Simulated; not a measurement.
# Hf (model cell, started as body-centred cubic): a soft mode frozen in

Aim: this structure of Hf (model cell, started as body-centred cubic) is to be tested for unstable modes, and one is followed downhill.

Main program and level: unnamed code; DFT LDA, scalar-relativistic, plane waves, PAW; PAW set soft_1.

This is not the structure that Hf takes at ambient pressure and room temperature (hexagonal, No. 194); it is a model or a phase of other conditions.

## (1) Starting point

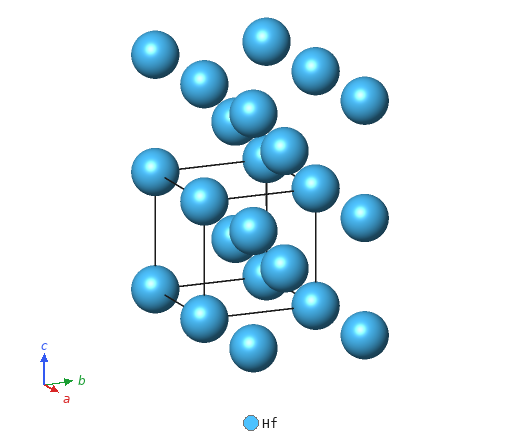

The starting structure, seen slightly off an axis (hafnium blue). 2×1×2 cells are drawn. This picture shows the conventional cell, with its axes. Some periodic images of atoms are drawn too.

As a file:

```cif
data_structure
_symmetry_space_group_name_H-M 'P 1'
_symmetry_Int_Tables_number 1
_cell_length_a 2.9808
_cell_length_b 2.9808
_cell_length_c 2.9808
_cell_angle_alpha 109.471
_cell_angle_beta 109.471
_cell_angle_gamma 109.471
_cell_volume 20.39
loop_
_atom_site_label
_atom_site_type_symbol
_atom_site_fract_x
_atom_site_fract_y
_atom_site_fract_z
_atom_site_occupancy
Hf1 Hf 0.00000 0.00000 0.00000 1
```

## (2) Phonons on a q mesh

The cell comes from relaxations at this level that are not shown. Stability and thermal properties need the whole zone. Linear response on a 4×4×4 q mesh gives force constants as far as a supercell of that size would.

Contents of input.yaml:

```yaml
crystal:
  lattice:
    - [-1.7209589871, 1.7209589871, 1.7209589871]
    - [1.7209589871, -1.7209589871, 1.7209589871]
    - [1.7209589871, 1.7209589871, -1.7209589871]
  atoms:
    - { symbol: Hf, position: [0.0, 0.0, 0.0] }
kpoints:
  mp_grid: { grid: [16, 16, 16] }
hamiltonian:
  xc: lda
  pseudopotentials: { kind: paw, paw: { folder: soft_1 }, xc_functional: pbe }
scf:
  occupations: { method: methfessel_paxton, width: 0.2 }
output:
  eigenvalues: true
phonons:
  method: dfpt
  qmesh: [4, 4, 4]
  temperatures: { t_max: 1000, t_step: 50 }
  qpath:
    path:
      - [[0.0, 0.0, 0.0], [0.5, -0.5, 0.5], [0.0, 0.0, 0.5], [0.0, 0.0, 0.0], [0.25, 0.25, 0.25], [0.5, -0.5, 0.5]]
      - [[0.25, 0.25, 0.25], [0.0, 0.0, 0.5]]
    npoints: 10
```

The run is started by

```sh
dft run input.yaml --threads 4 --pin off --max-ram 16384MiB --backend cpu --events-out ev --progress --plain --runs-dir out
```

Numbers of over 12 decimals in the logs are rounded to 6 here.

Log:

```text
Engine: dft, x86_64-unknown-linux-gnu
Pseudopotentials: kind: paw
Pseudopotential: Hf, paw, valence charge 26, recommended cutoff 420 eV (normal), soft_1/Hf.paw
Functional definition: SPW92
  exchange = slater_x
  correlation = pw_c
Crystal: 1 atoms, lattice volume = 20.388 Å³
Basis set: ecut = 420 eV, 381 PW (Γ), exchange–correlation on 40×40×40 points (8 copies of the dense FFT grid, shifted against one another)
Bands: 17, of which v1, the nominal top of the filled ones, is band 13 counted from 1 (12 counted from 0)
Symmetry: 48 space group operations
k-points: 145 of 4096
Non-local potential: Hf, projectors of the file, l = 0: 3, l = 1: 2, l = 2: 2, l = 3: 3
PAW form: soft (Blöchl's): semilocal exchange-correlation on the pseudo side does not see the compensation charge
PAW frozen core: Hf, regenerated for the run's functional, and the local potential with it (the file was generated under x = pbe(κ = 0.804, μ = 0.219515), c = pbe(β = 0.066725))
PAW one-centre angular grid: Hf, 590 points (default); XC on 64 Gauss nodes
Initial density: superposition of atomic densities (chi_scale 0.1, normalization cell)
Initial wavefunctions: pseudopotential atomic-orbital guess
Functional: x = slater, c = lda
SCF iter   1: F=—  HF=-15477.433066 eV  |F-HF|=—  |Δ(HF+E_count)|=         —  Δρ=2.84e-2  dr2=2.04e-1  ethr=3.10e-3  ⟨swp⟩=5.4  Hψ=11449  notcnv=0
preconditioner: auto → Kerker (q_TF=auto, 2.841 Å⁻¹)  [metal: Δε(μ)=0.018 eV  Ē_g=18.051 eV  σ=0.200 eV  W_gap=0.07  n_scr=12 (ndim 8)  ℏωp=40.3 eV  f_vac=0.000  D(μ)=1.48/eV (n_scr^D=12)]
SCF iter   2: F=—  HF=-15477.380147 eV  |F-HF|=—  |Δ(HF+E_count)|=   5.29e-2  S|Δr|=    0.00e0  Δρ=1.64e-2  dr2=7.11e-2  ethr=7.85e-4  ⟨swp⟩=2.5  Hψ=4850  notcnv=0
SCF iter   3: F=—  HF=-15477.359395 eV  |F-HF|=—  |Δ(HF+E_count)|=   2.08e-2  S|Δr|=    0.00e0  Δρ=7.29e-3  dr2=1.33e-2  ethr=2.73e-4  ⟨swp⟩=2.0  Hψ=3993  notcnv=0  defer=7
SCF iter   4: F=—  HF=-15477.347693 eV  |F-HF|=—  |Δ(HF+E_count)|=   1.17e-2  S|Δr|=    0.00e0  Δρ=2.93e-3  dr2=8.07e-4  ethr=5.12e-5  ⟨swp⟩=2.1  Hψ=4401  notcnv=0  defer=9
SCF iter   5: F=—  HF=-15477.348276 eV  |F-HF|=—  |Δ(HF+E_count)|=   5.83e-4  S|Δr|=    0.00e0  Δρ=5.37e-4  dr2=6.43e-5  ethr=3.10e-6  ⟨swp⟩=2.7  Hψ=4088  notcnv=0  defer=9
SCF iter   6: F=—  HF=-15477.348329 eV  |F-HF|=—  |Δ(HF+E_count)|=   5.30e-5  S|Δr|=    0.00e0  Δρ=9.66e-5  dr2=9.64e-7  ethr=2.47e-7  ⟨swp⟩=2.4  Hψ=4471  notcnv=0  defer=9
SCF iter   7: F=—  HF=-15477.348328 eV  |F-HF|=—  |Δ(HF+E_count)|=   1.73e-6  S|Δr|=    0.00e0  Δρ=1.83e-5  dr2=4.18e-8  ethr=3.71e-9  ⟨swp⟩=3.3  Hψ=5010  notcnv=0  defer=9
SCF iter   8: F=—  HF=-15477.348328 eV  |F-HF|=—  |Δ(HF+E_count)|=   1.35e-8  S|Δr|=    0.00e0  Δρ=2.90e-6  dr2=1.12e-9  ethr=1.61e-10  ⟨swp⟩=2.6  Hψ=4306  notcnv=0  defer=9
SCF iter   9: F=—  HF=-15477.348328 eV  |F-HF|=—  |Δ(HF+E_count)|=  1.31e-10  S|Δr|=    0.00e0  Δρ=4.37e-7  dr2=1.99e-11  ethr=4.33e-12  ⟨swp⟩=2.6  Hψ=4387  notcnv=0  defer=9
SCF iter  10: F=-15477.348328 eV  HF=-15477.348328 eV  |F-HF|=7.28e-12  |Δ(HF+E_count)|=  1.09e-11  S|Δr|=    0.00e0  Δρ=3.23e-8  dr2=9.13e-14  ethr=1.00e-12  ⟨swp⟩=8.4  Hψ=15013  notcnv=0
SCF 1 converged in 10 iterations: F = -15477.348328 eV  dr2 = 9.13e-14
  greatest PAW one-centre occupation: 0.998 electrons in one spin orbital (limit 2), on the Hf atom at site 0 (counted from 0), in its partial waves of l = 3
NSCF: frozen V_eff on 145 k-points
NSCF: frozen V_eff on 349 k-points
DFPT response loops at q = (0, 0, 0) (fractional): preconditioner auto → Kerker (q_TF=auto, 2.841 Å⁻¹) (partly filled bands, converged f_vac=0.000); β = 1.00, the filter's whole step (`scf.mixing.beta` (0.50) is not read by the response loops under this deck's `scf.mixing.preconditioner`; to damp them name `kerker` or `kerker_dos`, under which they read `scf.mixing.beta`, and type it under 1.00, their step now; both keys bind the ground state too); Broyden in place of MSR1
NSCF: frozen V_eff on 4352 k-points
DFPT response loops at q = (0, 0, 0.25) (fractional): mixed as the last ones told, above
NSCF: frozen V_eff on 2196 k-points
DFPT response loops at q = (0, 0, -0.5) (fractional): mixed as the last ones told, above
NSCF: frozen V_eff on 8192 k-points
DFPT response loops at q = (0, 0.25, 0.25) (fractional): mixed as the last ones told, above
NSCF: frozen V_eff on 1178 k-points
DFPT response loops at q = (0.25, 0.25, 0.25) (fractional): mixed as the last ones told, above
NSCF: frozen V_eff on 2320 k-points
DFPT response loops at q = (0.25, 0.25, -0.25) (fractional): mixed as the last ones told, above
NSCF: frozen V_eff on 4352 k-points
DFPT response loops at q = (0.25, -0.5, -0.5) (fractional): mixed as the last ones told, above
NSCF: frozen V_eff on 698 k-points
DFPT response loops at q = (-0.5, -0.5, -0.5) (fractional): mixed as the last ones told, above
SCF converged after 10 iterations
Stability not checked: this state was not tested for a lower state beside it, because cold or Methfessel-Paxton smearing, or corrected tetrahedra, fill the levels in a way that the test cannot read (fill_not_monotonic; see scf.lower_state_search)
Free energy (F): -15477.348328 eV
Harris-Foulkes:  -15477.348328 eV  (|F-HF|=7.28e-12)
Internal energy: -15477.349396 eV  (E = F + TS)
E sigma→0 (E₀):  -15477.348595 eV
Entropy (-TS):   0.001069 eV (1.069 meV/atom)
Fermi energy:    19.397408 eV
--- Per-component energies (eV) ---
  E_band       = 37.010495
  E_kinetic    = 413.887570
  E_local      = -6073.080913  (includes V_loc(G=0)·N_el)
  E_nonlocal   = 70.898861
  E_hartree    = 2973.790743
  E_xc         = -265.791769
  E_vxc        = -256.763062  (∫ρ·V_xc dr)
  E_paw        = -7453.414905  (= ΣΔE_a)
  E_vpaw       = -65.513557  (= ΣTr[D̂ρ^β])
  E_aug_tail   = 0.000116  (compensation charges beyond the density's cutoff)
  E_ewald      = -5146.096187
  E_core_change = 2.457088  (= ΣΔE_core)
  E_smearing   = 0.001069  (= −TS)
  E_closure    = 0.000000  (closes the sum)
  Σ components = -15477.348328   (vs F -15477.348328, Δ=0.00e0)
--- Band table (eV; the first three rows and the last of 145) ---
  k-point 0: bands = [... 9 lower, 8.1890, 8.2306, 12.1038, 20.8955, 20.8955, 20.8955, 23.9650, 23.9650]
  k-point 1: bands = [... 9 lower, 8.1881, 8.2270, 12.2665, 20.7823, 20.8568, 21.0579, 23.7755, 23.9635]
  k-point 2: bands = [... 9 lower, 8.1856, 8.2184, 12.7341, 20.4786, 20.6877, 21.5387, 23.4317, 23.9724]
  k-point 144: bands = [... 9 lower, 8.2015, 8.2015, 16.4027, 16.4027, 26.8061, 26.8061, 26.8061, 27.4646]
--- Phonons (Γ-DFPT): 1 representative perturbation + reference (Σ response iterations 3) ---
  ASR residual: 3.783e-6 → 0.000e0 eV/Å²; symmetrization residual: 3.032e-11 eV/Å²
  ASR residual per site (eV/Å²): 3.78e-6
  Γ frequencies (cm⁻¹): 0.00 0.00 0.00
--- Phonons (arbitrary-q DFPT): 8 irreducible q on the 4×4×4 mesh ---
  q = [0.0000, 0.0000, 0.0000] (star 1, of the zone-centre solve; hermiticity 3.83e-7, symmetrization 8.01e-6): -0.00 -0.00 -0.00
  q = [0.0000, 0.0000, 0.2500] (star 12, 2 solved perturbations in 3336 linear systems a pass and spin channel, the states on 2176 of 4096 k-point pairs; hermiticity 5.88e-9, symmetrization 5.59e-9): -42.43 54.65 96.22
  q = [0.0000, 0.0000, -0.5000] (star 6, 2 solved perturbations in 1719 linear systems a pass and spin channel, the states on 1098 of 4096 k-point pairs; hermiticity 5.41e-8, symmetrization 1.27e-8): -83.00 86.39 93.13
  q = [0.0000, 0.2500, 0.2500] (star 24, 2 solved perturbations in 6272 linear systems a pass and spin channel, the states on 4096 of 4096 k-point pairs; hermiticity 7.47e-7, symmetrization 1.96e-12): -51.80 59.21 111.94
  q = [0.2500, 0.2500, 0.2500] (star 2, 1 solved perturbation on 589 of 4096 k-point pairs; hermiticity 2.72e-7, symmetrization 1.36e-7): -9.47 -9.47 -9.47
  q = [0.2500, 0.2500, -0.2500] (star 6, 2 solved perturbations in 1808 linear systems a pass and spin channel, the states on 1160 of 4096 k-point pairs; hermiticity 9.66e-8, symmetrization 4.97e-8): 74.42 90.01 90.01
  q = [0.2500, -0.5000, -0.5000] (star 12, 2 solved perturbations in 3336 linear systems a pass and spin channel, the states on 2176 of 4096 k-point pairs; hermiticity 2.90e-8, symmetrization 2.50e-8): 97.38 117.37 120.53
  q = [-0.5000, -0.5000, -0.5000] (star 1, 1 solved perturbation on 349 of 4096 k-point pairs; hermiticity 2.72e-8, symmetrization 1.36e-8): 140.32 140.32 140.32
  sum rule: each row above includes the acoustic sum rule's correction from the zone centre's row sums; it moved no ω² by more than (0.08 cm⁻¹)²
  mesh force constants: q→R imaginary residual 0.00e0; ASR residual 3.783e-6 → 0.000e0 eV/Å²; symmetrization residual 2.220e-15 eV/Å²
  interpolated dispersion: 62 rows × 3 modes
  density of states and harmonic sums: on the 28×28×28 q-mesh, interpolated from the force constants of a 4×4×4 supercell (no non-analytic term)
  largest difference from the sums on the solved wave vectors: F 4.93e-2 eV, S 6.19e-5 and C_V 1.28e-5 eV/K
  zero-point energy: 0.012657 eV/cell   skipped modes (ω ≤ 0): 399, of them read as no rigid motion or as one in doubt: 396 (6.500e-1 modes/cell left out, lowest -83.13 cm⁻¹)   left out of the sums: 2.17e-1 of the cell's modes: C_V's classical limit lies that fraction below 3 k_B per atom; for a crystal, a wire or a layer, F and S can be off by more, and a phonons.interpolated_qmesh denser along its periods is the remedy for the sampling
```

Elapsed: 2.8 min, on 4 threads of Intel Xeon Platinum 8259CL at 2.50GHz (Skylake/Cascade Lake), shared host; peak memory 3.8 GiB; 10 min of CPU time.

This step gave:

```yaml
volume_per_atom: 20.39 Å³
gap_on_the_k_mesh: 0 eV
sum_rule_residual_before_enforcement: 3.78e-6 eV/Å²
lowest_frequency_on_the_path: -83.18 cm⁻¹
highest_frequency_on_the_path_or_at_a_solved_wavevector: 140.3 cm⁻¹
lowest_mode_on_the_q_mesh_acoustic_modes_at_gamma_apart: -83 cm⁻¹
```

Frequencies (cm⁻¹) solved at each irreducible wavevector; negative means imaginary. Frequencies by wavevector, by row:

```
q in reciprocal lattice units  star  mode 1  mode 2  mode 3
                        0 0 0     1       0       0       0
                     0 0 0.25    12   -42.4    54.6    96.2
                     0 0 -0.5     6     -83    86.4    93.1
                  0 0.25 0.25    24   -51.8    59.2   111.9
               0.25 0.25 0.25     2    -9.5    -9.5    -9.5
              0.25 0.25 -0.25     6    74.4      90      90
               0.25 -0.5 -0.5    12    97.4   117.4   120.5
               -0.5 -0.5 -0.5     1   140.3   140.3   140.3
```

Interpolated from a 4×4×4 q mesh. The phonon branches at the labelled points (cm⁻¹):

```
    point  branch 1  branch 2  branch 3
        Γ         0         0         0
        H       140       140       140
        N       -83        86        93
        Γ         0         0         0
        P       -10       -10       -10
        H       140       140       140
jump to P       -10       -10       -10
        N       -83        86        93
```

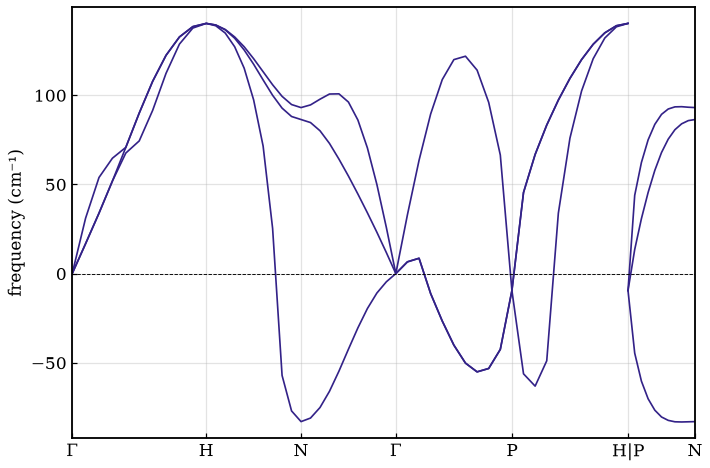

Phonon branches along the path.

Symmetry leaves 8 wavevectors to solve. The lowest mode among them, the acoustic zeros apart, lies at q = (0, 0, -0.5) and is imaginary, 83.0i cm⁻¹, so the energy falls along it.

## (3) The mode frozen in, largest atomic shift 0 Å

The mode followed lies at q = (0, 0, -0.5) with frequency 83.0i cm⁻¹, the softest among the wavevectors solved. At small amplitude the distorted cell has space group no. 63 by a symmetry search on the positions. The undistorted cell that holds it gives the zero of energy on the same k mesh.

System of this step: Hf (model cell, started as body-centred cubic). It takes space group Im-3m (No. 229, cubic). The conventional cell has a = 3.442 Å, b = 3.442 Å, c = 3.442 Å, α = 90.00°, β = 90.00°, γ = 90.00°. Nearest to Hf lie 8 Hf at 2.98 Å.

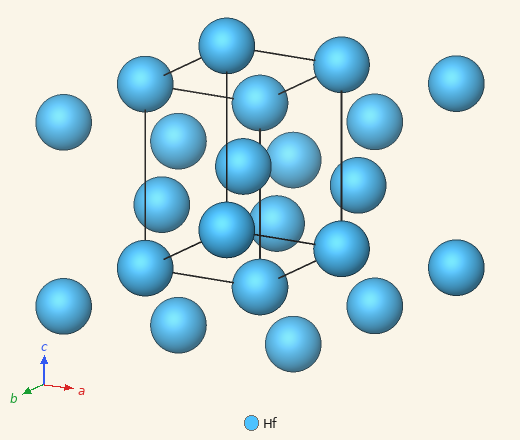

The cell of this step (hafnium blue). 2×2×1 cells are drawn. Some periodic images of atoms are drawn too.

input.yaml, the sections that differ from step 2:

```yaml
crystal:
  lattice:
    - [-1.7209589871, 1.7209589871, 1.7209589871]
    - [1.7209589871, -1.7209589871, 1.7209589871]
    - [3.4419179742, 3.4419179742, 0.0]
  atoms:
    - { symbol: Hf, position: [0.0, 0.0, 0.0] }
    - { symbol: Hf, position: [0.5, 0.5, 0.5] }
kpoints:
  mp_grid: { grid: [14, 14, 10] }
output:
  forces: true
  stress: true
  eigenvalues: true
# hamiltonian, scf: as in step 2
# phonons: removed
```

Log:

```text
[...]
Crystal: 2 atoms, lattice volume = 40.776 Å³
Basis set: ecut = 420 eV, 773 PW (Γ)
Bands: 32, of which v1, the nominal top of the filled ones, is band 26 counted from 1 (25 counted from 0)
Symmetry: 16 space group operations
[...]
k-points: 342 of 1960
[...]
k-point 0: bands = [... 22 lower, 12.1038, 15.7188, 18.6687, 20.8951, 20.8953, 20.8960, 20.9809, 23.8322, ... 2 higher]
  k-point 1: bands = [... 22 lower, 12.2083, 15.6992, 18.7113, 20.7599, 20.8228, 20.8718, 20.9992, 23.8385, ... 2 higher]
  k-point 2: bands = [... 22 lower, 12.5135, 15.6073, 18.8372, 20.2898, 20.6187, 20.7772, 21.3088, 23.5614, ... 2 higher]
  k-point 341: bands = [... 22 lower, 17.1555, 17.1555, 18.1165, 18.1165, 21.1516, 21.1516, 21.5588, 21.5588, ... 2 higher]
[key lines of the parts left out:]
SCF converged after 8 iterations
Free energy (F): -30954.695554 eV
Fermi energy:    19.385810 eV
P = ⅓ Tr σ = 0.0269 GPa (0.269 kbar)
```

It took 6.7 s on 4 threads; peak memory 0.64 GiB.

This step gave:

```
pressure                         : 0.02694 GPa
energy from the undistorted cell : 0 meV/atom
```

The run ends at a pressure of 0.03 GPa.

## (4) The mode frozen in, largest atomic shift 0.32 Å

The atoms are moved along the unstable eigenvector, the largest shift by 0.32 Å, with the cell fixed.

input.yaml: that of step 3 with these lines changed.

```diff
@@ -6,4 +6,4 @@
   atoms:
-    - { symbol: Hf, position: [0.0, 0.0, 0.0] }
-    - { symbol: Hf, position: [0.5, 0.5, 0.5] }
+    - { symbol: Hf, position: [-0.0657407212, 0.0657407212, 0.0] }
+    - { symbol: Hf, position: [0.5657407212, 0.4342592788, 0.5] }
 kpoints:
```

Log:

```text
[...]
Crystal: 2 atoms, lattice volume = 40.776 Å³
Basis set: ecut = 420 eV, 773 PW (Γ)
Bands: 32, of which v1, the nominal top of the filled ones, is band 26 counted from 1 (25 counted from 0)
Symmetry: 8 space group operations
[...]
k-points: 342 of 1960
[...]
k-point 0: bands = [... 22 lower, 12.1125, 15.7495, 18.9303, 20.3985, 20.9959, 21.3291, 21.6626, 22.9952, ... 2 higher]
  k-point 1: bands = [... 22 lower, 12.2177, 15.7269, 18.9248, 20.3176, 20.7971, 21.2373, 21.7962, 22.7672, ... 2 higher]
  k-point 2: bands = [... 22 lower, 12.5252, 15.6288, 18.9267, 20.1034, 20.3448, 20.9761, 22.1718, 22.5478, ... 2 higher]
  k-point 341: bands = [... 22 lower, 16.4534, 16.4534, 18.5850, 18.5850, 21.1504, 21.1504, 22.0709, 22.0709, ... 2 higher]
[key lines of the parts left out:]
SCF converged after 8 iterations
Free energy (F): -30954.832201 eV
Fermi energy:    19.460916 eV
P = ⅓ Tr σ = 1.8763 GPa (18.763 kbar)
```

Elapsed: 7.9 s, on 4 threads; peak memory 0.65 GiB; 29 s of CPU time.

This step gave:

```
pressure                         : 1.876 GPa
energy from the undistorted cell : -68.20 meV/atom
```

The energy, extrapolated to zero smearing, is -68.20 meV/atom against the undistorted cell.

The run ends at a pressure of 1.88 GPa, with forces up to 0.16 eV/Å.

## (5) Energy along the mode, all amplitudes (two of the runs are shown above)

An imaginary frequency means negative curvature, so the energy should fall and then rise again as anharmonic terms take over.

Numbers from this step:

| Quantity | Value |
| --- | --- |
| depth at the lowest point sampled | 68.20 meV/atom |
| largest atomic shift at that point | 0.32 Å |

The energy from the parent by largest atomic shift:

```
largest atomic shift (Å)  energy from the parent (meV/atom)
                   0.000                                  0
                   0.040                              -3.25
                   0.080                              -12.4
                   0.140                              -34.4
                   0.220                              -62.1
                   0.320                              -68.2
                   0.450                              -3.75
                   0.600                                164
```

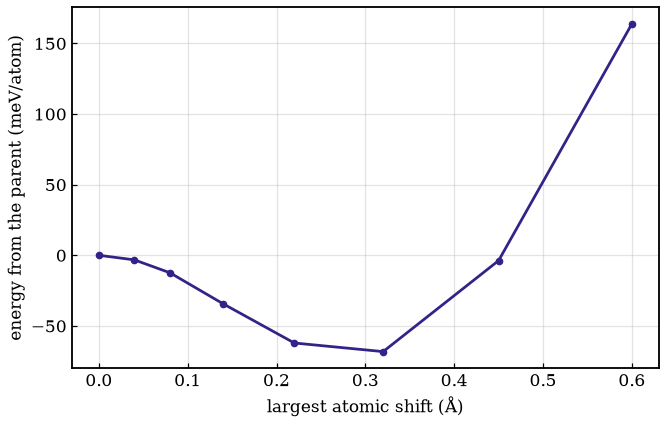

Energy from the parent, plotted against largest atomic shift.

Displacement at unit largest shift by atom:

```
atom   x (Å)   y (Å)  z (Å)   size
 Hf1   0.707  -0.707  0.000  1.000
 Hf2  -0.707   0.707  0.000  1.000
```

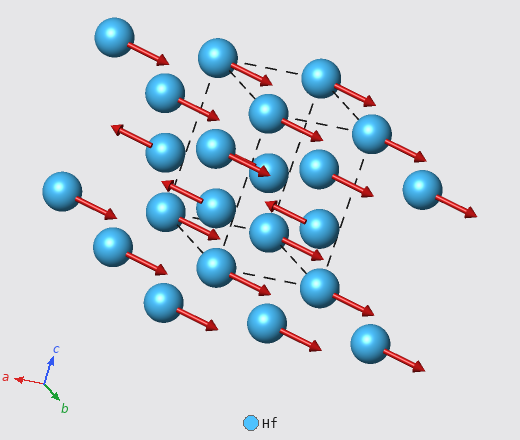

Displacement at unit largest shift as arrows, the longest 1.000 Å. 2×2×1 cells are drawn. Some periodic images of atoms are drawn too.

The lowest of the steps tried is at 0.32 Å, 68.2 meV/atom below the parent; the bottom of the well need not coincide with a step.

[end of part 1 of 2]

[Logs are printed without paths, hosts, clocks, repeated set-up lines and the standing remarks that a program may print on its own settings, such as how far it seeks lower states.]

[Hosts, paths, dates, database ids (printed as entryN), source tags and the programs' standing remarks are cut or masked in the printed files.]
